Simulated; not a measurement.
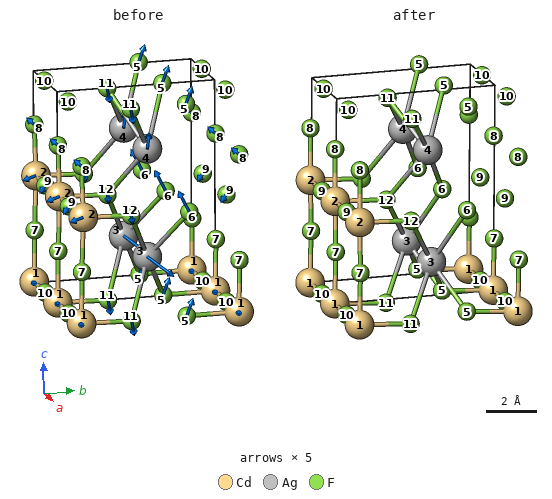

The structure of a crystal of CdAgF4 (a generated structure, set up in P1) (coarse preliminary run) before (left) and after (right) a relaxation, at one scale. The blue arrows give the displacements (the part carried along by the change of the cell is left out), magnified 5 times.

The picture is a ball-and-stick view of the cell of the calculation, repeated 2 × 1 × 1 with one cell outlined, seen slightly off an axis.

Method: DFT PBE, scalar-relativistic, plane waves, PAW. Set-up: plane-wave cutoff 420 eV; k-point mesh 6 × 4 × 4; occupations gaussian; smearing width 0.2 eV; no spin polarisation; cell and atoms relaxed; force threshold 0.025 eV/Å; at most 60 steps.

Describe what moved and what it gained.

Answer. The run was cut off at its time limit before the relaxation converged, so the last structure is only a point on the way. The largest move relative to the cell is that of Ag3, 0.28 Å roughly along [2 2 −1]. Largest moves by element: Ag 0.28 Å, F 0.21 Å, Cd 0.12 Å. Cell: a 4.232 → 4.191 Å (−1.0 %), b 6.481 → 6.501 Å (+0.3 %), c 8.638 → 8.345 Å (−3.4 %), α 88.4° → 86.9°, β 91.0° → 91.5°, γ 90.2° → 88.8°. Volume −4.2 %. Near-neighbour distances that change, for instance: Ag3–F5 3.165 → 2.795 Å, Ag4–F6 3.218 → 2.914 Å, Ag3–F5 (another image) 3.140 → 2.897 Å, Ag4–F11 3.146 → 2.909 Å. Among the angles between lasting bonds that change: F6–Cd2–F7 84.2° → 91.8°, F6–Cd2–F12 175.2° → 179.2°, F6–Cd2–F8 92.8° → 89.4°. The space group stays P1 (No. 1). The energy falls by 0.520 eV per cell of the calculation in 2 geometry steps. Largest force component: 2.1 eV/Å at the start, 0.38 eV/Å at the end. The pressure goes from −0.45 to 0.53 GPa. The run took 5 min on 1 thread of Intel(R) Xeon(R) Platinum 8375C CPU @ 2.90GHz (Ice Lake) (shared host), peak memory 0.97 GiB.
